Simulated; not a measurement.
# Electron–phonon scattering in CrW2 in the C11b ordering

Wanted: the electron–phonon coupling λ, α²F(ω) and the phonon-limited resistivity of CrW2 in the C11b ordering, on meshes from cheap to dear.

Calculated with an electronic-structure code; DFT LDA, scalar-relativistic, plane waves, PAW.

The structure was built from a prototype and need not be the compound's stable phase.

## 1. The structure

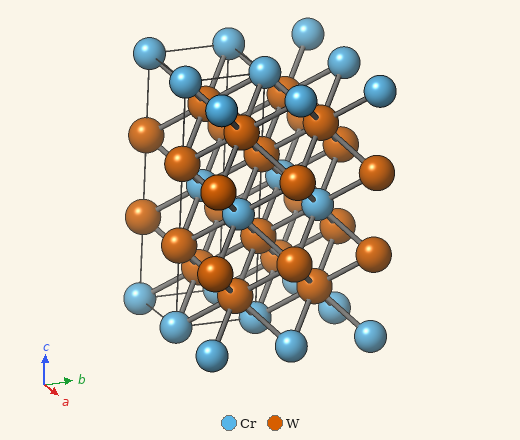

Start, viewed slightly off an axis; chromium blue, tungsten orange. 2×2×1 cells are drawn. This picture shows the conventional cell, with its axes. Some periodic images of atoms are drawn too.

## 2. Rough relaxation

The start is far from rest, so a relaxation with loose thresholds does the first part.

input.yaml

```yaml
crystal:
  lattice:
    - [3.07228, 0.0, 0.0]
    - [0.0, 3.07228, 0.0]
    - [1.53614, 1.53614, 4.60842]
  atoms:
    - { symbol: Cr, position: [0.0, 0.0, 0.0] }
    - { symbol: W, position: [0.66666667, 0.66666667, 0.66666667] }
    - { symbol: W, position: [0.33333333, 0.33333333, 0.33333333] }
kpoints:
  mp_grid: { grid: [6, 6, 6] }
hamiltonian:
  xc: lda
scf:
  occupations: { method: gaussian, width: 0.1 }
output:
  forces: true
  stress: true
  eigenvalues: true
relax:
  adjacent_minimum: "off"
  f_tol: 0.05
  max_steps: 80
  cell: { stress_tol: 0.5 }
```

The run is started by

```console
> dft run input.yaml --threads 4 --pin off --max-ram 8192MiB --backend cpu --events-out ev --progress --plain --runs-dir out
```

Numbers of over 12 decimals in the logs are rounded to 6 here.

Log:

```text
The last accepted step is kept in <dir> (removed where the run ends without a failure and the disk answers)
Engine: dft, x86_64-unknown-linux-gnu
Pseudopotentials: kind: paw
Pseudopotential: Cr, paw, valence charge 14, recommended cutoff 420 eV (normal), Cr.paw
Pseudopotential: W, paw, valence charge 14, recommended cutoff 420 eV (normal), W.paw
Functional definition: SPW92
  exchange = slater_x
  correlation = pw_c
Crystal: 3 atoms, lattice volume = 43.498 Å³
Basis set: ecut = 420 eV, 859 PW (Γ)
Bands: 26, of which v1, the nominal top of the filled ones, is band 21 counted from 1 (20 counted from 0)
Symmetry: 16 space group operations
Space group: I4/mmm (ITA 139), of the structure as read, at distance tolerance 3.5e-5 Å
k-points: 30 of 216
Non-local potential: Cr, projectors of the file, l = 0: 3, l = 1: 2, l = 2: 3, l = 3: 1
Non-local potential: W, projectors of the file, l = 0: 3, l = 1: 2, l = 2: 2, l = 3: 1
PAW form: soft (Blöchl's): semilocal exchange-correlation on the pseudo side does not see the compensation charge
PAW frozen core: Cr, regenerated for the run's functional, and the local potential with it (the file was generated under x = pbe(κ = 0.804, μ = 0.219515), c = pbe(β = 0.066725))
PAW frozen core: W, regenerated for the run's functional, and the local potential with it (the file was generated under x = pbe(κ = 0.804, μ = 0.219515), c = pbe(β = 0.066725))
PAW one-centre angular grid: Cr, 590 points (default); XC on 64 Gauss nodes
PAW one-centre angular grid: W, 590 points (default); XC on 64 Gauss nodes
Initial density: superposition of atomic densities (neutral atoms: chi_scale 0, normalization atom), corrected by the library's trained network
Initial wavefunctions: pseudopotential atomic-orbital guess
Functional: x = slater, c = lda
SCF iter   1: F=—  HF=-23582.466366 eV  |F-HF|=—  |Δ(HF+E_count)|=         —  Δρ=1.15e-2  dr2=4.01e-2  ethr=1.77e-3  ⟨swp⟩=4.8  Hψ=3078  notcnv=0
preconditioner: auto → Kerker (q_TF=auto, 2.712 Å⁻¹)  [metal: Δε(μ)=0.024 eV  Ē_g=4.465 eV  σ=0.100 eV  W_gap=0.13  n_scr=10 (ndim 8)  ℏωp=23.9 eV  f_vac=0.000  D(μ)=2.47/eV (n_scr^D=32)]
SCF iter   2: F=—  HF=-23582.463345 eV  |F-HF|=—  |Δ(HF+E_count)|=   3.02e-3  Δρ=5.17e-3  dr2=6.79e-3  ethr=9.54e-5  ⟨swp⟩=1.8  Hψ=1069  notcnv=0
SCF iter   3: F=—  HF=-23582.462476 eV  |F-HF|=—  |Δ(HF+E_count)|=   8.69e-4  Δρ=9.68e-4  dr2=2.55e-4  ethr=1.62e-5  ⟨swp⟩=1.7  Hψ=823  notcnv=0
SCF iter   4: F=—  HF=-23582.462414 eV  |F-HF|=—  |Δ(HF+E_count)|=   6.14e-5  Δρ=2.37e-4  dr2=4.31e-5  ethr=6.08e-7  ⟨swp⟩=2.0  Hψ=988  notcnv=0
SCF iter   5: F=—  HF=-23582.462403 eV  |F-HF|=—  |Δ(HF+E_count)|=   1.12e-5  Δρ=2.52e-5  dr2=4.94e-7  ethr=1.03e-7  ⟨swp⟩=1.6  Hψ=819  notcnv=0
SCF iter   6: F=-23582.462403 eV  HF=-23582.462403 eV  |F-HF|=3.51e-8  |Δ(HF+E_count)|=   4.48e-8  Δρ=9.58e-6  dr2=4.85e-8  ethr=2.38e-10  ⟨swp⟩=7.2  Hψ=3164  notcnv=0
SCF 1 converged in 6 iterations: F = -23582.462403 eV  dr2 = 4.85e-8
  greatest PAW one-centre occupation: 1.000 electrons in one spin orbital (limit 2), on the Cr atom at site 0 (counted from 0), in its partial waves of l = 0
relax step   1: F+E_penalty+E_count = -23582.46240303 eV  Δ(F+E_penalty+E_count) = +0.000e0 eV  max|allowed force component| = 1.170e0 eV/Å  Δτ_max = 0.0000 Å  P = -9.528 GPa  Ω = 43.498 Å³  (6 SCF iters, dr2 threshold 1.00e-7 eV, accepted)
Crystal: 3 atoms, lattice volume = 40.051 Å³
Basis set: ecut = 420 eV, 747 PW (Γ)
Initial density: handed on by an earlier stage of this run
Initial wavefunctions: those handed on with the density
iter 1 solved again at ethr=2.88e-4 eV; its pass at ethr=3.10e-3 eV (dr2=1.21e-1 eV) is discarded
SCF iter   1: F=—  HF=-23582.431572 eV  |F-HF|=—  |Δ(HF+E_count)|=         —  Δρ=1.40e-2  dr2=1.21e-1  ethr=2.88e-4  ⟨swp⟩=1.0  Hψ=4466  notcnv=0
preconditioner: auto → Kerker (q_TF=auto, 2.750 Å⁻¹)  [metal: Δε(μ)=0.015 eV  Ē_g=4.872 eV  σ=0.100 eV  W_gap=0.08  n_scr=10 (ndim 8)  ℏωp=24.9 eV  f_vac=0.000  D(μ)=3.07/eV (n_scr^D=32)]
SCF iter   2: F=—  HF=-23582.425696 eV  |F-HF|=—  |Δ(HF+E_count)|=   5.88e-3  Δρ=8.58e-3  dr2=5.43e-2  ethr=2.87e-4  ⟨swp⟩=1.7  Hψ=816  notcnv=0
SCF iter   3: F=—  HF=-23582.419196 eV  |F-HF|=—  |Δ(HF+E_count)|=   6.50e-3  Δρ=1.02e-3  dr2=5.69e-4  ethr=1.29e-4  ⟨swp⟩=2.2  Hψ=944  notcnv=0
SCF iter   4: F=—  HF=-23582.419189 eV  |F-HF|=—  |Δ(HF+E_count)|=   6.27e-6  Δρ=5.56e-4  dr2=1.11e-4  ethr=1.35e-6  ⟨swp⟩=2.0  Hψ=1117  notcnv=0
SCF iter   5: F=—  HF=-23582.419173 eV  |F-HF|=—  |Δ(HF+E_count)|=   1.67e-5  Δρ=1.28e-4  dr2=1.15e-5  ethr=2.65e-7  ⟨swp⟩=1.9  Hψ=863  notcnv=0
SCF iter   6: F=—  HF=-23582.419171 eV  |F-HF|=—  |Δ(HF+E_count)|=   1.44e-6  Δρ=4.30e-5  dr2=1.50e-6  ethr=2.74e-8  ⟨swp⟩=1.5  Hψ=846  notcnv=0
SCF iter   7: F=-23582.419171 eV  HF=-23582.419171 eV  |F-HF|=7.46e-8  |Δ(HF+E_count)|=   2.23e-7  Δρ=1.23e-5  dr2=7.78e-8  ethr=7.14e-10  ⟨swp⟩=6.1  Hψ=3078  notcnv=0
SCF 2 converged in 7 iterations: F = -23582.419171 eV  dr2 = 7.78e-8
relax step   2: F+E_penalty+E_count = -23582.41917092 eV  Δ(F+E_penalty+E_count) = +4.323e-2 eV  max|allowed force component| = 1.253e0 eV/Å  Δτ_max = 0.0855 Å  P = +15.449 GPa  Ω = 40.051 Å³  energy of the carried Pulay correction = +1.566e-3 eV  (7 SCF iters, dr2 threshold 3.00e-7 eV, rejected (line search))
Crystal: 3 atoms, lattice volume = 42.164 Å³
Basis set: ecut = 420 eV, 795 PW (Γ)
iter 1 solved again at ethr=3.44e-5 eV; its pass at ethr=3.10e-3 eV (dr2=1.45e-2 eV) is discarded
SCF iter   1: F=—  HF=-23582.557254 eV  |F-HF|=—  |Δ(HF+E_count)|=         —  Δρ=5.93e-3  dr2=1.46e-2  ethr=3.44e-5  ⟨swp⟩=1.2  Hψ=4332  notcnv=0
preconditioner: auto → Kerker (q_TF=auto, 2.727 Å⁻¹)  [metal: Δε(μ)=0.031 eV  Ē_g=4.606 eV  σ=0.100 eV  W_gap=0.17  n_scr=10 (ndim 8)  ℏωp=24.3 eV  f_vac=0.000  D(μ)=2.36/eV (n_scr^D=24)]
SCF iter   2: F=—  HF=-23582.556821 eV  |F-HF|=—  |Δ(HF+E_count)|=   4.33e-4  Δρ=3.66e-3  dr2=7.61e-3  ethr=3.44e-5  ⟨swp⟩=1.0  Hψ=780  notcnv=0
SCF iter   3: F=—  HF=-23582.555944 eV  |F-HF|=—  |Δ(HF+E_count)|=   8.76e-4  Δρ=4.87e-4  dr2=1.34e-4  ethr=1.81e-5  ⟨swp⟩=2.0  Hψ=1017  notcnv=0
SCF iter   4: F=—  HF=-23582.555945 eV  |F-HF|=—  |Δ(HF+E_count)|=   1.15e-6  Δρ=1.47e-4  dr2=9.33e-6  ethr=3.19e-7  ⟨swp⟩=2.0  Hψ=1023  notcnv=0
SCF iter   5: F=—  HF=-23582.555963 eV  |F-HF|=—  |Δ(HF+E_count)|=   1.76e-5  Δρ=3.78e-5  dr2=5.86e-7  ethr=2.22e-8  ⟨swp⟩=2.0  Hψ=1032  notcnv=0
SCF iter   6: F=—  HF=-23582.555951 eV  |F-HF|=—  |Δ(HF+E_count)|=   1.22e-5  Δρ=1.43e-5  dr2=9.71e-8  ethr=1.39e-9  ⟨swp⟩=2.0  Hψ=1353  notcnv=0
SCF iter   7: F=—  HF=-23582.555951 eV  |F-HF|=—  |Δ(HF+E_count)|=   8.70e-9  Δρ=4.11e-6  dr2=8.41e-9  ethr=2.31e-10  ⟨swp⟩=2.0  Hψ=890  notcnv=0
SCF iter   8: F=-23582.555951 eV  HF=-23582.555951 eV  |F-HF|=6.55e-11  |Δ(HF+E_count)|=  8.66e-10  Δρ=5.61e-7  dr2=1.07e-10  ethr=7.14e-12  ⟨swp⟩=4.1  Hψ=2464  notcnv=0
SCF 3 converged in 8 iterations: F = -23582.555951 eV  dr2 = 1.07e-10
relax step   3: F+E_penalty+E_count = -23582.55595082 eV  Δ(F+E_penalty+E_count) = -9.355e-2 eV  max|allowed force component| = 1.485e-1 eV/Å  Δτ_max = 0.0470 Å  P = -1.979 GPa  Ω = 42.164 Å³  energy of the carried Pulay correction = +5.910e-4 eV  (8 SCF iters, accepted)
[...]
relax step   4: F+E_penalty+E_count = -23582.55837591 eV  Δ(F+E_penalty+E_count) = -2.425e-3 eV  max|allowed force component| = 1.560e-2 eV/Å  Δτ_max = 0.0063 Å  P = +1.270 GPa  Ω = 41.752 Å³  energy of the carried Pulay correction = +7.774e-4 eV  (6 SCF iters, dr2 threshold 3.00e-7 eV, accepted)
[...]
relax step   5: F+E_penalty+E_count = -23582.56143885 eV  Δ(F+E_penalty+E_count) = -3.063e-3 eV  max|allowed force component| = 9.525e-3 eV/Å  Δτ_max = 0.0007 Å  P = +0.168 GPa  Ω = 41.895 Å³  energy of the carried Pulay correction = +7.124e-4 eV  (6 SCF iters, dr2 threshold 3.00e-7 eV, accepted)
Initial wavefunctions: pseudopotential atomic-orbital guess (no wavefunctions were taken with the density)
iter 1 solved again at ethr=4.40e-8 eV; its pass at ethr=3.10e-3 eV (dr2=1.85e-5 eV) is discarded
SCF iter   1: F=—  HF=-23582.560862 eV  |F-HF|=—  |Δ(HF+E_count)|=         —  Δρ=6.45e-5  dr2=2.36e-7  ethr=4.40e-8  ⟨swp⟩=3.7  Hψ=5013  notcnv=0
preconditioner: auto → Kerker (q_TF=auto, 2.729 Å⁻¹)  [metal: Δε(μ)=0.022 eV  Ē_g=4.641 eV  σ=0.100 eV  W_gap=0.13  n_scr=10 (ndim 8)  ℏωp=24.3 eV  f_vac=0.000  D(μ)=2.47/eV (n_scr^D=32)]
SCF iter   2: F=—  HF=-23582.560863 eV  |F-HF|=—  |Δ(HF+E_count)|=   3.15e-7  Δρ=3.80e-5  dr2=1.80e-7  ethr=5.62e-10  ⟨swp⟩=2.0  Hψ=1353  notcnv=0
SCF iter   3: F=—  HF=-23582.560863 eV  |F-HF|=—  |Δ(HF+E_count)|=   3.04e-8  Δρ=1.00e-5  dr2=1.98e-8  ethr=4.29e-10  ⟨swp⟩=1.0  Hψ=780  notcnv=0
iter 4 did not close the SCF: its close was put off for the readings that it lacked (scf_convergence_deferred on its scf_iter line)
SCF iter   4: F=-23582.560863 eV  HF=-23582.560863 eV  |F-HF|=7.71e-10  |Δ(HF+E_count)|=   4.09e-9  Δρ=1.43e-6  dr2=1.13e-9  ethr=4.72e-11  ⟨swp⟩=2.0  Hψ=903  notcnv=0
iter 5 did not close the SCF: its close was put off for the readings that it lacked (scf_convergence_deferred on its scf_iter line)
SCF iter   5: F=-23582.560863 eV  HF=-23582.560863 eV  |F-HF|=3.31e-10  |Δ(HF+E_count)|=  3.27e-11  Δρ=7.60e-7  dr2=3.30e-10  ethr=2.69e-12  ⟨swp⟩=1.0  Hψ=780  notcnv=0
SCF iter   6: F=-23582.560863 eV  HF=-23582.560863 eV  |F-HF|=1.46e-11  |Δ(HF+E_count)|=  2.91e-11  Δρ=1.08e-7  dr2=7.00e-12  ethr=1.00e-12  ⟨swp⟩=2.0  Hψ=1872  notcnv=0
SCF 6 converged in 6 iterations: F = -23582.560863 eV  dr2 = 7.00e-12
relax step   6: F+E_penalty+E_count = -23582.56086257 eV  Δ(F+E_penalty+E_count) = +5.763e-4 eV  max|allowed force component| = 9.723e-3 eV/Å  Δτ_max = 0.0000 Å  P = +0.145 GPa  Ω = 41.895 Å³  stress off target by 1.85e-1 GPa  SCF on the basis re-selected at this cell (its energy is not comparable with the rows above)  (6 SCF iters)
basis re-selected at this cell: Δ(F+E_penalty+E_count) = +5.763e-4 eV, ΔP = -0.023 GPa vs the last step (what re-selecting the basis moved, of the pressure what is left beyond the Pulay correction that the steps carried, after the strain that the cell walked since its last selection, with what the two solves' SCF thresholds leave and, on support functions, any second-order correction that the steps lacked; it is no m [...]
SCF converged after 6 iterations
Free energy (F): -23582.560863 eV
Harris-Foulkes:  -23582.560863 eV  (|F-HF|=1.46e-11)
Internal energy: -23582.548508 eV  (E = F + TS)
E sigma→0 (E₀):  -23582.554685 eV
Entropy (-TS):   -0.012354 eV (-4.118 meV/atom)
Fermi energy:    22.212220 eV
--- Per-component energies (eV) ---
  E_band       = -276.947609
  E_kinetic    = 1249.734999
  E_local      = -2381.250720  (includes V_loc(G=0)·N_el)
  E_nonlocal   = 96.251243
  E_hartree    = 958.954806
  E_xc         = -671.085208
  E_vxc        = -658.744704  (∫ρ·V_xc dr)
  E_paw        = -17760.526819  (= ΣΔE_a)
  E_vpaw       = -500.848351  (= ΣTr[D̂ρ^β])
  E_aug_tail   = 0.000227  (compensation charges beyond the density's cutoff)
  E_ewald      = -5075.558466
  E_core_change = 0.931431  (= ΣΔE_core)
  E_smearing   = -0.012354  (= −TS)
  E_closure    = -0.000000  (closes the sum)
  Σ components = -23582.560863   (vs F -23582.560863, Δ=0.00e0)
--- Forces (eV/Å), atoms counted from 1 ---
  atom   1  Cr     0.00000000    -0.00000000     0.00000000
  atom   2  W      0.00000000     0.00000000     0.00972344
  atom   3  W      0.00000000     0.00000000    -0.00972344
  max |Σ_I F_I| component: 7.89e-30 eV/Å
--- Stress (GPa, compression-positive) ---
        0.184545       0.000000       0.000000
        0.000000       0.184545       0.000000
        0.000000       0.000000       0.065185
  P = ⅓ Tr σ = 0.1448 GPa (1.448 kbar)
--- Band table (eV; the first three rows and the last of 30) ---
  k-point 0: bands = [... 17 lower, 21.0387, 21.0614, 21.0614, 22.7754, 22.7754, 23.4457, 23.4457, 23.7821, ... 1 higher]
  k-point 1: bands = [... 17 lower, 21.0358, 21.0358, 21.1459, 22.0460, 22.0460, 23.4952, 23.7708, 23.8245, ... 1 higher]
  k-point 2: bands = [... 17 lower, 20.9935, 20.9935, 21.4248, 21.4248, 21.4308, 22.6372, 23.1513, 23.7725, ... 1 higher]
  k-point 29: bands = [... 17 lower, 19.6942, 19.8734, 21.5880, 22.6725, 23.0548, 23.1106, 24.3953, 25.9721, ... 1 higher]
--- Relaxed structure (5 steps of the walk, 4 accepted, 1 SCFs on fresh bases) ---
  F+E_penalty+E_count = -23582.56086257 eV   max|allowed force component| = 9.723e-3 eV/Å   (the final SCF, on the basis selected at the relaxed cell)
  cell:  # Å, volume = 41.8950 Å³
    - [3.032673, 0, 0.0]
    - [0, 3.032673, 0.0]
    - [1.516337, 1.516337, 4.555232]
  atoms:
    - { symbol: Cr, position: [0, 0, 0.0] }
    - { symbol: W, position: [0.662168, 0.662168, 0.675663] }
    - { symbol: W, position: [0.337832, 0.337832, 0.324337] }
```

Elapsed: 3.2 s, on 4 threads of Intel Xeon Platinum 8375C at 2.90GHz (Ice Lake), shared host; peak memory 0.43 GiB; 10 s of CPU time.

This run has no spin polarisation, although Cr can carry a moment.

The steps of the relaxation:

```tsv
step	energy less that of the first step (eV)	largest force component (eV/Å)	pressure (GPa)	volume (Å³)
1	0.0000	1.1698	-9.53	43.50
2	0.0432	1.2526	15.45	40.05
3	-0.0935	0.1485	-1.98	42.16
4	-0.0960	0.0156	1.27	41.75
5	-0.0990	0.0095	0.17	41.89
6*	-0.0985	0.0097	0.14	41.89
```

Relaxation steps marked * repeat the geometry before them on a plane-wave basis chosen anew for their cell, so energy and pressure can jump there. Relaxation step 2 was tried and not accepted.

The run keeps the 16 symmetry operations that it works with, so distortions that break them were not tested.

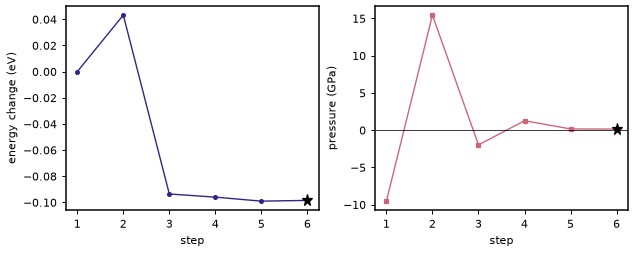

Energy and pressure along the relaxation. Stars mark steps on a basis chosen anew.

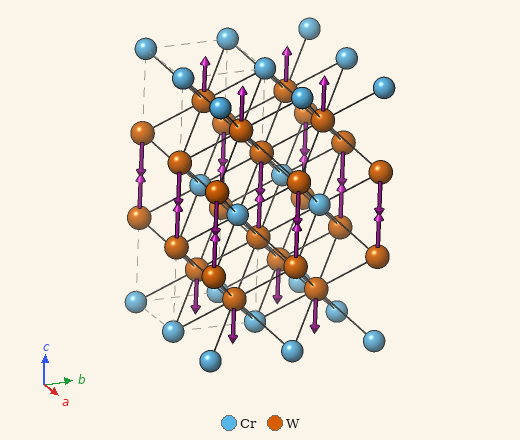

Displacements in the relaxation, exaggerated, measured against the changing cell; the longest in the cell stands for 0.04 Å. 2×2×1 conventional cells are drawn. Some periodic images of atoms are drawn too.

```tsv
conventional cell, symmetrised	before	after	change
a (Å)	3.072	3.033	-1.3 %
b (Å)	3.072	3.033	-1.3 %
c (Å)	9.217	9.110	-1.2 %
volume (Å³/atom)	14.50	13.96	-3.7 %
```

The atoms that moved most (Å, as changes of fractional coordinates times the final cell):

```tsv
atom	dx	dy	dz	length
W3	0.000	0.000	-0.041	0.041
W2	0.000	0.000	0.041	0.041
```

The relaxed structure:

```xyz
3
Lattice="3.0327 0.0000 0.0000 0.0000 3.0327 0.0000 1.5163 1.5163 4.5552" Properties=species:S:1:pos:R:3 pbc="T T T"
Cr    0.0000    0.0000    0.0000
W     3.0327    3.0327    3.0778
W     1.5163    1.5163    1.4774
```

This step gave:

```
pressure          : 0.1448 GPa
volume per atom   : 13.96 Å³
metallic on mesh  : yes
gap on the k-mesh : 0 eV
```

The largest force is now 0.0097 eV/Å and the largest stress component 0.18 GPa.

## 3. Relaxing cell and atoms

Lattice constant and positions set the bands and the force constants, so the cell is relaxed first.

input.yaml, the sections that differ from step 2:

```yaml
crystal:
  lattice:
    - [3.0326732695, 0.0, 0.0]
    - [0.0, 3.0326732695, 0.0]
    - [1.5163366348, 1.5163366348, 4.5552317678]
  atoms:
    - { symbol: Cr, position: [0.0, 0.0, 0.0] }
    - { symbol: W, position: [0.6621683043, 0.6621683043, 0.6756633913] }
    - { symbol: W, position: [0.3378316957, 0.3378316957, 0.3243366087] }
kpoints:
  mp_grid: { grid: [10, 10, 10] }
relax:
  adjacent_minimum: "off"
  f_tol: 0.005
  max_steps: 80
  cell: { stress_tol: 0.05 }
# hamiltonian, scf, output: as in step 2
```

Log:

```text
[the first part of the log is left out]
  E_paw        = -17760.515247  (= ΣΔE_a)
  E_vpaw       = -500.838006  (= ΣTr[D̂ρ^β])
  E_aug_tail   = 0.000227  (compensation charges beyond the density's cutoff)
  E_ewald      = -5074.852147
  E_core_change = 0.931431  (= ΣΔE_core)
  E_smearing   = -0.008012  (= −TS)
  E_closure    = 0.000000  (closes the sum)
  Σ components = -23582.551425   (vs F -23582.551425, Δ=0.00e0)
--- Forces (eV/Å), atoms counted from 1 ---
  atom   1  Cr    -0.00000000     0.00000000     0.00000000
[...]
0.000000       0.000000       0.008112
  P = ⅓ Tr σ = -0.0171 GPa (-0.171 kbar)
--- Band table (eV; the first three rows and the last of 102) ---
[...]
--- Relaxed structure (3 steps of the walk, 2 accepted, 1 SCFs on fresh bases) ---
[...]
cell:  # Å, volume = 41.9015 Å³
    - [3.036833, 0, -1.6666699368879934e-11]
    - [0, 3.036833, -1.6666699867906527e-11]
    - [1.518416, 1.518416, 4.543476]
  atoms:
    - { symbol: Cr, position: [0, 0, 0] }
    - { symbol: W, position: [0.661750, 0.661750, 0.676499] }
    - { symbol: W, position: [0.338250, 0.338250, 0.323501] }
```

The job ended after 5.3 s (4 threads; peak memory 0.49 GiB).

Relaxation path:

```tsv
step	energy less that of the first step (eV)	largest force component (eV/Å)	pressure (GPa)	volume (Å³)
1	0.0000	0.1347	0.13	41.89
2	0.0035	0.1994	-0.61	41.97
3	-0.0010	0.0012	-0.02	41.90
4	-0.0010	0.0012	-0.02	41.90
```

The log counts 1 steps on a newly chosen plane-wave basis, not all of them marked here; energy and pressure can jump at such steps. Relaxation step 2 was tried and not accepted.

```tsv
conventional cell, symmetrised	before	after	change
a (Å)	3.033	3.037	+0.1 %
b (Å)	3.033	3.037	+0.1 %
c (Å)	9.110	9.087	-0.3 %
volume (Å³/atom)	13.96	13.97	+0.0 %
```

Final coordinates:

```cif
data_structure
_symmetry_space_group_name_H-M 'P 1'
_symmetry_Int_Tables_number 1
_cell_length_a 3.0368
_cell_length_b 3.0368
_cell_length_c 5.0254
_cell_angle_alpha 72.413
_cell_angle_beta 72.413
_cell_angle_gamma 90.000
_cell_volume 41.90
loop_
_atom_site_label
_atom_site_type_symbol
_atom_site_fract_x
_atom_site_fract_y
_atom_site_fract_z
_atom_site_occupancy
Cr1 Cr 0.00000 0.00000 0.00000 1
W2 W 0.66175 0.66175 0.67650 1
W3 W 0.33825 0.33825 0.32350 1
```

Numbers from this step:

```
pressure        : -0.01707 GPa
volume per atom : 13.97 Å³
```

The largest force is now 0.0012 eV/Å and the largest stress component 0.030 GPa.

## 4. Tight relaxation

Phonons are second derivatives about the minimum, so the remaining forces must be small: the thresholds are tightened.

input.yaml

```yaml
crystal:
  lattice:
    - [3.0368329882, 0.0, 0.0]
    - [0.0, 3.0368329882, 0.0]
    - [1.5184164941, 1.5184164941, 4.5434762996]
  atoms:
    - { symbol: Cr, position: [0.0, 0.0, 0.0] }
    - { symbol: W, position: [0.6617504083, 0.6617504083, 0.6764991834] }
    - { symbol: W, position: [0.3382495917, 0.3382495917, 0.3235008166] }
kpoints:
  mp_grid: { grid: [10, 10, 10] }
hamiltonian:
  xc: lda
scf:
  occupations: { method: methfessel_paxton, width: 0.2 }
output:
  forces: true
  stress: true
  eigenvalues: true
relax:
  adjacent_minimum: "off"
  f_tol: 0.001
  max_steps: 60
  cell: { stress_tol: 0.01 }
```

Log:

```text
[the first part of the log is left out]
  E_paw        = -17760.509521  (= ΣΔE_a)
  E_vpaw       = -500.831018  (= ΣTr[D̂ρ^β])
  E_aug_tail   = 0.000227  (compensation charges beyond the density's cutoff)
  E_ewald      = -5074.899585
  E_core_change = 0.931431  (= ΣΔE_core)
  E_smearing   = 0.001174  (= −TS)
  E_closure    = 0.000000  (closes the sum)
  Σ components = -23582.546619   (vs F -23582.546619, Δ=0.00e0)
--- Forces (eV/Å), atoms counted from 1 ---
  atom   1  Cr    -0.00000000    -0.00000000     0.00000000
[...]
0.000000       0.005429       0.000000
        0.000000       0.000000       0.001827
  P = ⅓ Tr σ = 0.0042 GPa (0.042 kbar)
--- Band table (eV; the first three rows and the last of 102) ---
[...]
--- Relaxed structure (3 steps of the walk, 2 accepted, 1 SCFs on fresh bases) ---
[...]
cell:  # Å, volume = 41.8995 Å³
    - [3.036754, 0.0, 0.0]
    - [0.0, 3.036754, 0.0]
    - [1.518377, 1.518377, 4.543494]
  atoms:
    - { symbol: Cr, position: [0, 0, 0.0] }
    - { symbol: W, position: [0.661721, 0.661721, 0.676559] }
    - { symbol: W, position: [0.338279, 0.338279, 0.323441] }
```

It took 5 s on 4 threads; peak memory 0.51 GiB; 18 s of CPU time.

Little changed from the start: no atom moved by 0.005 Å and no cell edge by 0.1 %.

Numbers from this step:

| Property | Result |
| --- | --- |
| pressure | 0.004229 GPa |

The largest force is now 5.2e-4 eV/Å and the largest stress component 0.0054 GPa, small enough for phonons.

[end of part 1 of 4]

[Logs are printed without paths, hosts, clocks, repeated set-up lines and the standing remarks that a program may print on its own settings, such as how far it seeks lower states.]

[Hosts, paths, dates, database ids (printed as entryN), source tags and the programs' standing remarks are cut or masked in the printed files.]
